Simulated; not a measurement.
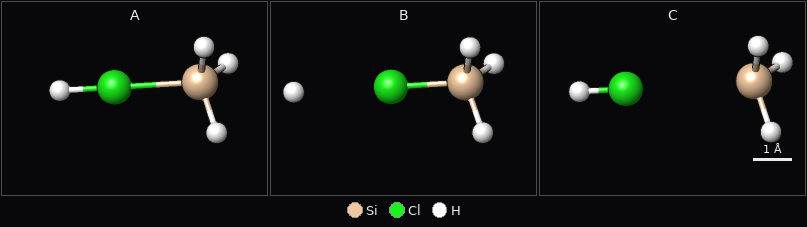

3 geometries from a converged minimum-energy path of SiH₄Cl (multiplicity 2), made up at the start of SiH3Cl and H, shuffled. The picture is a ball-and-stick view, seen at a tilt.

Method: UKS CAM-B3LYP/6-31G*. Set-up: 5 movable images; climbing image; force threshold 0.03 eV/Å; iteration limit 60; starting path through a guess of the saddle point.

**One of them is the converged climbing image. Which?**

A. In order along the path, whose images run from 0 to 6: B (image 1, +0.4 kcal/mol), A (image 3, +18.9 kcal/mol), C (image 5, +4.0 kcal/mol). Breaking: Cl–Si (2.07 → 4.11 Å). Forming: Cl–H (3.22 → 1.29 Å).

Limits of the set-up: the start holds two separate molecules, 3.2 Å apart at their closest, whose relative position is a soft coordinate and is computed without a dispersion correction.

Wall times: CAM-B3LYP/6-31G* vibrational analysis, 26 s; CAM-B3LYP/6-31G* path search (6 atoms), 1.7 min. They ran on one thread of Intel Xeon Platinum 8488C (Sapphire Rapids). This isn't a like-for-like benchmark. The hosts were shared with other jobs. The program was a development build.
